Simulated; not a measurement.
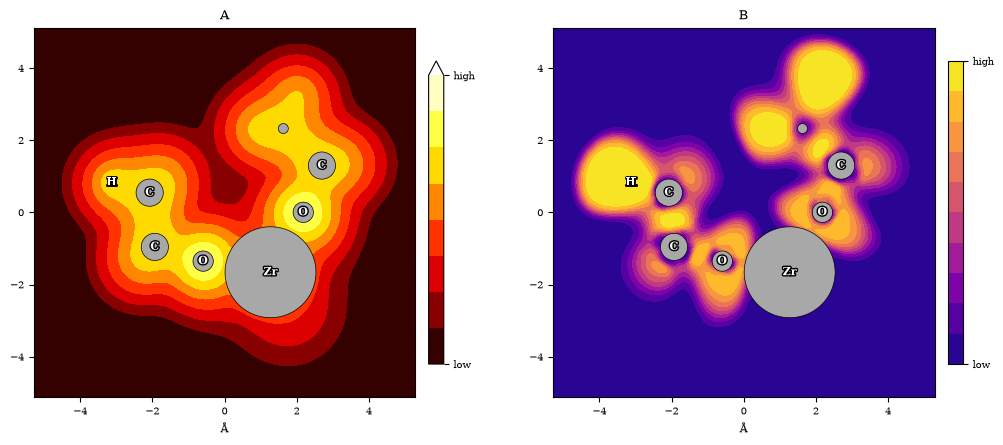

C4H10Cl2O2Zr: 2 fields on the plane of atoms O2, Zr1 and O10, with unlabelled colour scales. Grey discs cover the atomic cores.

Geometry: PBE0-D4/def2-SVP; core potentials replace the inner electrons of Zr.

Level of theory: RKS PBE0-D4/def2-TZVP.

```yaml
atoms:
  - { symbol: Zr, position_ang: [-1.7477, -0.0331, -1.2435] }
  - { symbol: O, position_ang: [-1.7434, 0.1498, 0.6399] }
  - { symbol: C, position_ang: [-1.5736, 0.2540, 2.0211] }
  - { symbol: C, position_ang: [-0.1487, -0.0436, 2.4356] }
  - { symbol: H, position_ang: [-1.8620, 1.2731, 2.3349] }
  - { symbol: H, position_ang: [-2.2726, -0.4445, 2.5145] }
  - { symbol: H, position_ang: [-0.0389, 0.0453, 3.5270] }
  - { symbol: H, position_ang: [0.1376, -1.0658, 2.1441] }
  - { symbol: H, position_ang: [0.5527, 0.6596, 1.9614] }
  - { symbol: O, position_ang: [0.0365, -0.1300, -1.8659] }
  - { symbol: C, position_ang: [1.3993, -0.1794, -2.1619] }
  - { symbol: C, position_ang: [2.2503, 0.0228, -0.9267] }
  - { symbol: H, position_ang: [1.6223, -1.1555, -2.6283] }
  - { symbol: H, position_ang: [1.6233, 0.5962, -2.9158] }
  - { symbol: H, position_ang: [3.3193, -0.0231, -1.1843] }
  - { symbol: H, position_ang: [2.0495, 1.0040, -0.4696] }
  - { symbol: H, position_ang: [2.0439, -0.7560, -0.1768] }
  - { symbol: Cl, position_ang: [-2.7864, 1.8763, -2.1946] }
  - { symbol: Cl, position_ang: [-2.8616, -2.0500, -1.8110] }
```

Q: The panels show electron density and electron localisation function in some order. Assign them.

A: Panel A: electron density. Panel B: electron localisation function. From the grid: C–O (1.40 Å): ρ at the midpoint is about 2.1 e/Å³, with its minimum of 1.8 e/Å³ about 0.5 Å from C; the ELF peaks at about 0.85 between the atoms; a polar covalent bond. C–C (1.51 Å): the density is about 1.7 e/Å³ at the midpoint; the ELF peaks at about 0.95 between the atoms; a covalent bond.

Timing: the PBE0-D4/def2-TZVP single point behind this (19 atoms in its input) took 10 s (wall time) on one NVIDIA H100 GPU, with 2 threads of AMD EPYC 7R13. Launch command: `dft run in.yaml --threads 2 --pin off --events-out ev --progress --plain --max-ram 32768MiB --backend cuda --devices 0, --max-vram 18GiB`. The host and GPU were shared, and the program was a development build.
